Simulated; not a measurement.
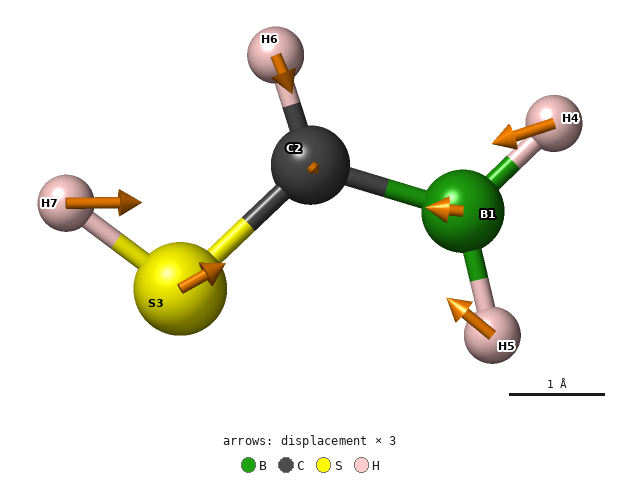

This is a relaxation of CH$_{4}$BS (multiplicity 2). The starting structure is drawn; orange arrows show the displacements, 3 times their true length. The two geometries are superimposed by the best rigid fit.

Style: ball-and-stick. Shown face on.

All numbers below come from UKS PBE-D4/def2-SVP.

Input
```yaml
crystal:
  periodic: [false, false, false]
  atoms:
    - {symbol: B, position_ang: [-1.104262, 0.344462, -0.731533]}
    - {symbol: C, position_ang: [0.153250, 0.136102, 0.372102]}
    - {symbol: S, position_ang: [1.520882, -1.141155, 0.026573]}
    - {symbol: H, position_ang: [-2.062583, 1.245685, -0.480250]}
    - {symbol: H, position_ang: [-1.139801, -0.391031, -1.853507]}
    - {symbol: H, position_ang: [0.261334, 0.758920, 1.409652]}
    - {symbol: H, position_ang: [2.371180, -0.952982, 1.256964]}
basis:
  gaussian: {orbitals: def2-SVP}
magnetization: {spin_polarized: true, initial_magnetization: 1}
hamiltonian: {xc: pbe, dispersion: d4}
relax: {f_tol: 0.03, max_steps: 250}
```

Command:
```bash
dft run in.yaml --threads 2 --pin off --events-out ev --progress --plain --max-ram 4352MiB
```

Atoms of which element are displaced furthest, and by how much?

Hydrogen: up to 0.27 Å, against 0.19 Å for sulfur.

Describe the change and its energy.

The largest move after the best rigid fit is that of H7, 0.27 Å. By element the largest moves are H 0.27 Å, S 0.19 Å, B 0.13 Å, C 0.04 Å. Some distances before and after: C2–S3 1.903 → 1.724 Å, B1–C2 1.686 → 1.518 Å, S3–H7 1.507 → 1.368 Å, B1–H4 1.339 → 1.217 Å. The energy falls by 29.7 kcal/mol in 5 accepted moves (6 points after the start). Largest force component: 2.3 eV/Å at the start, 0.0019 eV/Å at the end. The line search rejected the trial step at point 5 of the run, counted from 0.

The run behind this (7 atoms in its input) took 11 s (wall time) on 2 threads of Arm Neoverse V1. The host was shared, and the program was a development build.
